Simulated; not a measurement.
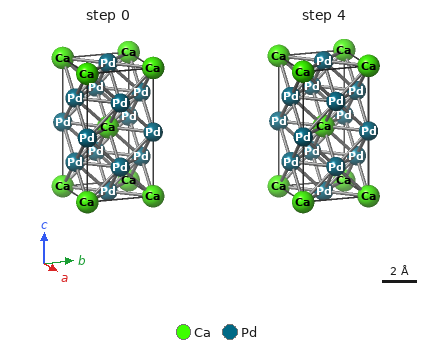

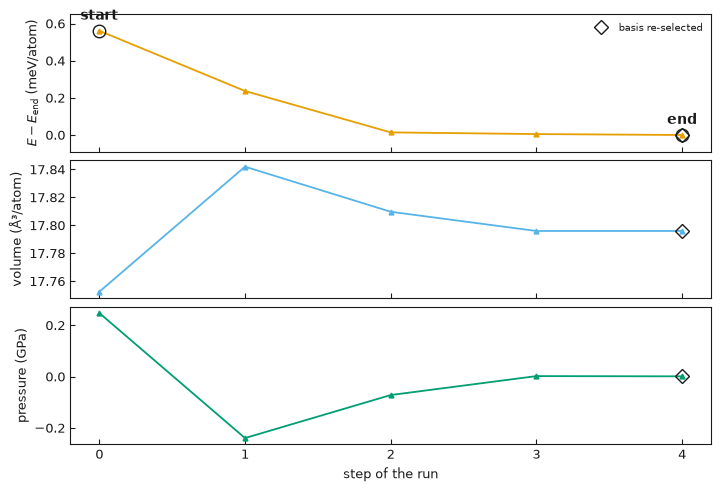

First and last geometry of a relaxation of solid CaPd3 (a generated structure, set up in I4/mmm), with the history of the run. A ball-and-stick model of the conventional cell (2 times the calculation's cell), seen slightly off an axis. Lengths and directions refer to the drawn axes.

All numbers below come from DFT PBE, scalar-relativistic, plane waves, PAW. Set-up: plane-wave cutoff 420 eV; k-point mesh 16 × 16 × 16; occupations fermi dirac; smearing width 0.15 eV; no spin polarisation; cell and atoms relaxed; force threshold 0.001 eV/Å; at most 60 steps.

Question: What do the curves and the structures tell?

Answer: It converged. Over 3 accepted moves (4 points after the start) the energy falls by 0.6 meV per atom. All forces vanish by symmetry, so only the cell relaxes. Pressure: 0.25 GPa at the start and 0.00 GPa at the end. The SCF was repeated once at an unchanged geometry on a basis and grid sized afresh for the cell, which shifted the energy by less than 0.05 meV per atom at most. The atoms keep their places relative to the cell (all moves are under 0.005 Å). Cell: a = b 4.225 → 4.197 Å (−0.7 %), c 7.955 → 8.083 Å (+1.6 %). Volume +0.2 %. Some distances before and after: Ca–Pd 2.988 → 2.968 Å, Pd–Pd 2.988 → 2.968 Å, Pd–Pd 2.901 → 2.913 Å, Ca–Pd 2.901 → 2.913 Å. The space group stays I4/mmm (No. 139). The run took 110 s on 1 thread of Intel(R) Xeon(R) 6975P-C (Granite Rapids) (shared host), peak memory 0.95 GiB.

```json
{"step": "0", "E − E(0), meV/atom": "0.00", "pressure, GPa": "0.25", "volume, Å³/atom": "17.752", "note": ""}
{"step": "1", "E − E(0), meV/atom": "-0.32", "pressure, GPa": "-0.24", "volume, Å³/atom": "17.842", "note": ""}
{"step": "2", "E − E(0), meV/atom": "-0.55", "pressure, GPa": "-0.07", "volume, Å³/atom": "17.810", "note": ""}
{"step": "3", "E − E(0), meV/atom": "-0.56", "pressure, GPa": "0.00", "volume, Å³/atom": "17.796", "note": ""}
{"step": "4", "E − E(0), meV/atom": "-0.56", "pressure, GPa": "0.00", "volume, Å³/atom": "17.796", "note": "same geometry, new basis"}
```
